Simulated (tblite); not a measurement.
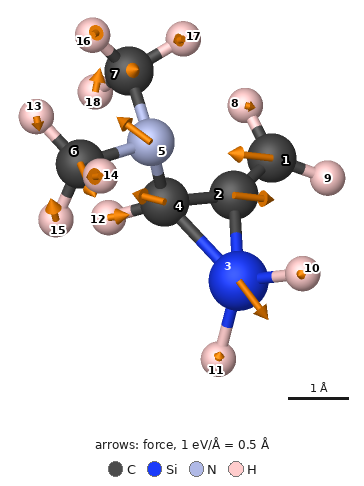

Starting geometry of C5H11NSi with the computed forces as orange arrows. The picture is a ball-and-stick view, seen from a free direction.

Level of theory: tblite 0.8.0, GFN2-xTB geometry optimisation, gas phase. 

Question: What follows when this structure is relaxed?

Answer: It isn't relaxed: the largest force vector, on C atoms, is 1.77 eV/Å. The final displacements have little in common with the starting forces (cosine between the two patterns 0.25). The largest moves after the best rigid fit, 0.97 Å, are those of H13 and H14. By element the largest moves are H 0.97 Å, N 0.21 Å, C 0.17 Å, Si 0.14 Å. Among the contacts that change: Si3–C4 1.847 → 1.909 Å, C4–H12 1.138 → 1.100 Å, C6–H14 1.122 → 1.090 Å, N5–C7 1.471 → 1.448 Å. Among the angles between lasting bonds that change: C1–C2–C4 150.2° → 138.4°, C1–C2–Si3 143.8° → 153.2°, C2–Si3–H10 112.0° → 118.8°. Among other motions, torsion angles change about N5–C6 by about 50°, N5–C7 by about 25°. Over 95 geometry steps the energy falls by 17.2 kcal/mol.

Cost: the GFN2-xTB geometry optimisation behind this (18 atoms in its input) needed 1.1 s of wall time on one thread of Arm Neoverse N1, with a peak memory of 0.18 GiB. The host was shared, so the time is rough.
